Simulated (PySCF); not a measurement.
**Frequency calculation of CuNH4O**

System: CuNH4O.
Method: HF/3-21G, RHF, sfX2C (PySCF 2.14.0).

The geometry was optimised with HF/3-21G symmetrised.

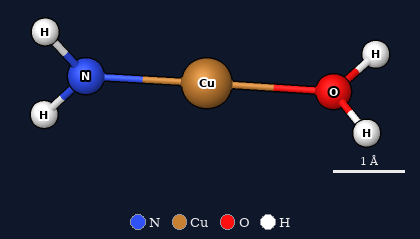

**Figure 1.** The input geometry (ball-and-stick view, seen at a tilt). Sticks mark near contacts.

Input file (job.py):
```python
# [NH2][Cu-][OH2+]
import numpy
from pyscf import gto, scf, symm
from pyscf.hessian import thermo

mol = gto.M(
    atom='start.xyz',
    verbose=3,
    basis='3-21g',
    max_memory=1860,
)

hf = scf.RHF(mol)
hf = hf.sfx2c1e()
hf.max_cycle = 100
hf.kernel()
if not hf.converged:
    hf = hf.newton().run(hf.mo_coeff, hf.mo_occ)

energy = hf.e_tot
print(f'total energy: {energy:.8f} hartree')
hess = hf.Hessian().kernel()
modes = thermo.harmonic_analysis(mol, hess)
print('frequencies (1/cm)', numpy.round(modes['freq_wavenumber'], 1))
symm.geom.TOLERANCE = 1e-3  # for the symmetry number
th = thermo.thermo(hf, modes['freq_au'], 298.15, 101325)
thermo.dump_thermo(mol, th)
```

File start.xyz:
```
7
CuH4NO
N     -1.139800     1.301464    -0.333759
Cu    -0.032975     0.035310    -0.011648
O      1.134154    -1.285690     0.340039
H     -1.035192     1.999703    -1.050188
H     -2.005726     1.458917     0.148168
H      1.094918    -2.153626    -0.082026
H      1.861137    -1.208474     0.958874
```

Hardware: 1 thread of Arm Neoverse V1, 24 GiB of memory available, shared host.

Command:
```bash
OMP_NUM_THREADS=1 python job.py
```

Log:
```
converged SCF energy = -1772.94026800508
total energy: -1772.94026801 hartree
frequencies (1/cm) [  63.6  112.2  136.1  331.9  413.8  565.9  569.3  688.3  776.6 1771.5
 1787.1 3657.3 3727.7 3881.  4038.3]
temperature 298.1500 [K]
pressure 101325.00 [Pa]
Rotational constants [GHz] 191.47240 4.37954 4.37753
Symmetry number 1
Zero-point energy (ZPE) 0.05131 [Eh]   134703.477 [J/mol]
                           tot       elec      trans        rot        vib
Entropy [J/mol/K]       317.188      0.000    165.875     92.039     59.274
Cv [J/mol/K]             77.995      0.000     12.472     12.472     53.052
Cp [J/mol/K]             86.310      0.000     20.786     12.472     53.052
Internal energy [J/mol]                      3718.434   3718.434 143701.796
Internal energy [Eh]   -1772.88270  -1772.94027
Enthalpy [J/mol]                             6197.391   3718.434 143701.796
Enthalpy [Eh]          -1772.88176
Gibbs free energy [J/mol]                  -43258.259 -23722.970 126029.330
Gibbs free energy [Eh] -1772.91778
```

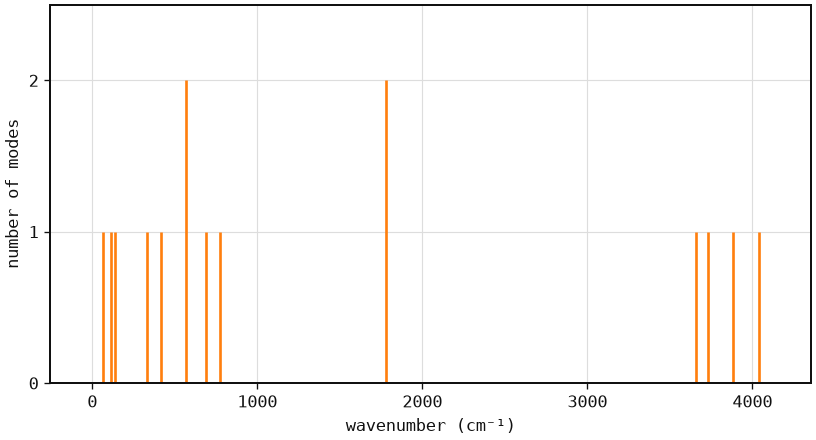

**Figure 2.** Harmonic vibrational wavenumbers from the force constants; neighbouring modes closer than 18 cm⁻¹ are counted in one stick. 15 modes from 64 to 4038 cm⁻¹, none imaginary.

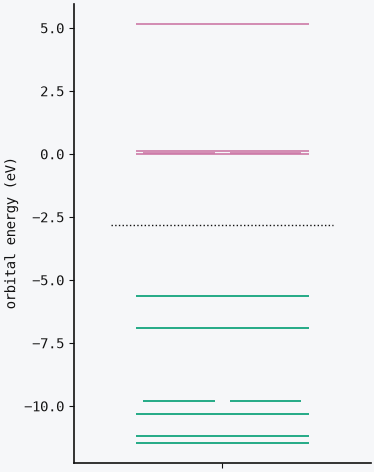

**Figure 3.** Orbital energies near the frontier; the dotted line parts filled from empty levels, and levels within 0.02 eV of each other stand side by side. Highest filled −5.64 eV, lowest empty −0.01 eV, 5.63 eV apart.

Key numbers:

```tsv
quantity	value
outcome	converged
total energy	−1772.940268 hartree
basis functions	53
HOMO	−5.64 eV
LUMO	−0.01 eV
zero-point energy	0.051306 hartree
dipole moment	6.83 D
wavenumbers, lowest and highest	64 and 4038 cm⁻¹
wall time	18 s
peak memory	0.15 GiB
```

The record of the run, not the program, notes: symmetry number missed.
